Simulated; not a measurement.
## Geometry relaxation, with input and output: HO

HO, multiplicity 2, computed with PBE0/def2-SVP, UKS.

Figures and captions count atoms from 1; the log counts them from 0 in places.

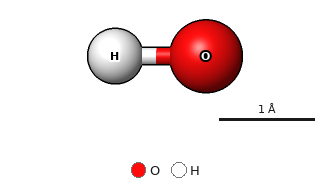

The starting structure (ball-and-stick view, seen at an oblique angle). Bond lengths as drawn: H–O 0.95 Å.

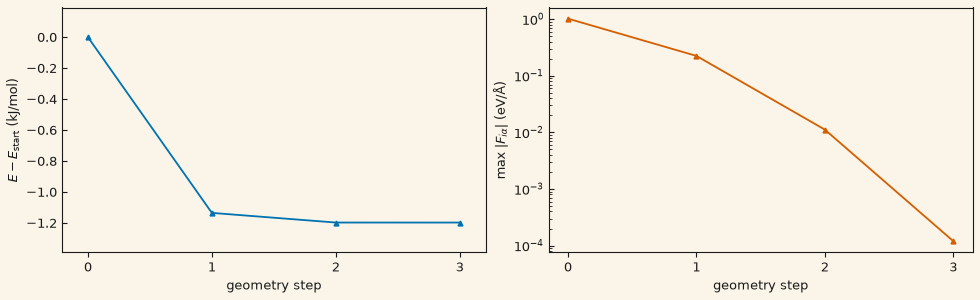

Progress of the relaxation, step by step (the first geometry is step 0 here and step 1 in the log). Over 3 geometry steps the energy falls by 1.20 kJ/mol. Largest force component: 1 eV/Å at the start, 0.00012 eV/Å at the end. The largest moves after the best rigid fit, 0.011 Å, are those of O1 and H2. Largest moves by element: H 0.011 Å, O 0.011 Å. Distances before and after: O1–H2 0.955 → 0.976 Å. (Atoms are counted from 1 in the order of the input.)

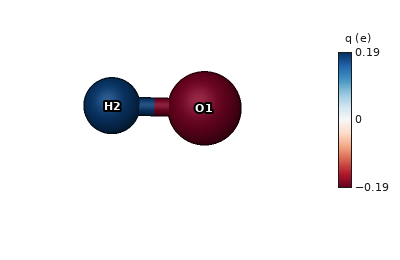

Mulliken charges, as the colour of each atom (ball-and-stick view, seen at a tilt; atoms are numbered from 1 in the order of the input). By element: O −0.18 and H +0.18 e.

The input that produced these results follows, with the program's output.

### The input
```yaml
basis:
  gaussian:
    orbitals: def2-SVP
crystal:
  periodic: [false, false, false]
  atoms:
    - symbol: O
      position_ang: [1.665800, 0.571500, -1.074400]
    - symbol: H
      position_ang: [2.504900, 0.126700, -1.170100]
magnetization:
  spin_polarized: true
  initial_magnetization: 1
hamiltonian:
  xc: {name: PBE0}
relax: {}
```

Launch command:
```bash
dft run input.yaml --threads 1 --pin off --max-ram 3480MiB --events-out events.jsonl --progress --plain --runs-dir runs
```

### Log
```
The last accepted step is kept in runs//last_step.txt (removed where the run ends without a failure and the disk answers)
Functional definition: PBE0
  name "PBE0"
  parameter a = 0.25
  parameter kappa = 0.804
  parameter beta = 0.06672455060314922
  exchange = (1 - a)*pbe_x(kappa = kappa, mu = beta*pi^2/3) + a*exact_x
  correlation = pbe_c(beta = beta)
191 factors; integrals over basis functions are off by at most 2.9e-4 eV
mean field evaluation 1: about -2055.9456 eV, gradient 1.6e1 eV
mean field evaluation 2: about -2055.9612 eV, gradient 1.6e1 eV
mean field evaluation 4: about -2056.8342 eV, gradient 5.8e-2 eV
mean field evaluation 8: about -2056.8334 eV, gradient 1.3e-4 eV
mean field -2056.83339493 eV, -75.5872330921 hartree, gradient 3.4e-5 eV, S^2 0.751925; 0 other end points of the search recorded, 0 dependent functions left out
the calculation of the forces begins
reference -2056.83340377 eV, -75.5872334169 hartree; 5, 4 occupied and 14, 15 virtual orbitals, 191 factors
relax step   1: F+E_penalty+E_count = -2056.83339493 eV  Δ(F+E_penalty+E_count) = +0.000e0 eV  max|allowed force component| = 1.021e0 eV/Å  Δτ_max = 0.0000 Å  (22 SCF iters, accepted)
these checks for a lower state are left out or cut short: starts, cluster_reference, orbital_swaps, neighbouring_geometries, increment
191 factors; integrals over basis functions are off by at most 3.1e-4 eV
mean field evaluation 16: about -2056.8452 eV, gradient 1.7e-5 eV
mean field -2056.84515590 eV, -75.5876652997 hartree, gradient 1.7e-5 eV, S^2 0.751984; 0 other end points of the search recorded, 0 dependent functions left out
the calculation of the forces begins
reference -2056.84516473 eV, -75.5876656240 hartree; 5, 4 occupied and 14, 15 virtual orbitals, 191 factors
relax step   2: F+E_penalty+E_count = -2056.84515590 eV  Δ(F+E_penalty+E_count) = -1.176e-2 eV  max|allowed force component| = 2.243e-1 eV/Å  Δτ_max = 0.0084 Å  (23 SCF iters, accepted)
these checks for a lower state are left out or cut short: starts, cluster_reference, orbital_swaps, neighbouring_geometries, increment
191 factors; integrals over basis functions are off by at most 3.1e-4 eV
mean field -2056.84580171 eV, -75.5876890325 hartree, gradient 9.2e-6 eV, S^2 0.752002; 0 other end points of the search recorded, 0 dependent functions left out
the calculation of the forces begins
reference -2056.84581054 eV, -75.5876893571 hartree; 5, 4 occupied and 14, 15 virtual orbitals, 191 factors
relax step   3: F+E_penalty+E_count = -2056.84580171 eV  Δ(F+E_penalty+E_count) = -6.458e-4 eV  max|allowed force component| = 1.120e-2 eV/Å  Δτ_max = 0.0024 Å  (24 SCF iters, accepted)
these checks for a lower state are left out or cut short: starts, cluster_reference, orbital_swaps, neighbouring_geometries, increment
191 factors; integrals over basis functions are off by at most 3.1e-4 eV
mean field -2056.84580336 eV, -75.5876890932 hartree, gradient 2.4e-5 eV, S^2 0.752003; 0 other end points of the search recorded, 0 dependent functions left out
the calculation of the forces begins
reference -2056.84581219 eV, -75.5876894178 hartree; 5, 4 occupied and 14, 15 virtual orbitals, 191 factors
relax step   4: F+E_penalty+E_count = -2056.84580336 eV  Δ(F+E_penalty+E_count) = -1.649e-6 eV  max|allowed force component| = 1.196e-4 eV/Å  Δτ_max = 0.0001 Å  (17 SCF iters, accepted)
191 factors; integrals over basis functions are off by at most 3.1e-4 eV
mean field evaluation 32: about -2055.9594 eV, gradient 1.6e1 eV
mean field -2056.84580336 eV, -75.5876890932 hartree, gradient 2.4e-5 eV, S^2 0.752003; 1 other end points of the search recorded, 0 dependent functions left out
the calculation of the forces begins
reference -2056.84581219 eV, -75.5876894178 hartree; 5, 4 occupied and 14, 15 virtual orbitals, 191 factors
Total energy: -2056.84581219 eV, -75.5876894178 hartree
Atom 0 at     1.656168     0.576606    -1.073301 Å, force    -0.000120     0.000063     0.000014 eV/Å
Atom 1 at     2.514532     0.121594    -1.171199 Å, force     0.000120    -0.000063    -0.000014 eV/Å
Dipole moment:     0.318282    -0.168718    -0.036300 e Å
```

### Trajectory as extended XYZ (Å, eV, eV/Å), 4 frames, from step=1 to step=4
```
2
Properties=species:S:1:pos:R:3:forces:R:3 step=1 energy=-2056.83340
O     1.6658    0.5715   -1.0744   -1.0209   0.5412   0.1164
H     2.5049    0.1267   -1.1701    1.0209  -0.5412  -0.1164
2
Properties=species:S:1:pos:R:3:forces:R:3 step=2 energy=-2056.84516
O     1.6584    0.5754   -1.0736   -0.2243   0.1189   0.0256
H     2.5123    0.1228   -1.1709    0.2243  -0.1189  -0.0256
2
Properties=species:S:1:pos:R:3:forces:R:3 step=3 energy=-2056.84580
O     1.6563    0.5765   -1.0733   -0.0112   0.0059   0.0013
H     2.5144    0.1217   -1.1712    0.0112  -0.0059  -0.0013
2
Properties=species:S:1:pos:R:3:forces:R:3 step=4 energy=-2056.84580
O     1.6562    0.5766   -1.0733   -0.0001   0.0001   0.0000
H     2.5145    0.1216   -1.1712    0.0001  -0.0001   0.0000
```

### Results in brief

- outcome: converged
- total energy: −75.587689 hartree
- basis functions: 19
- largest force: 0.000 eV/Å
- ⟨S²⟩: 0.752
- SCF solution under orbital rotations: stable
- dipole moment: 1.74 D
- hardware: 1 thread of Arm Neoverse V2, 128 GiB of memory available, shared host
- wall time: 1.1 s
- peak memory: 0.082 GiB
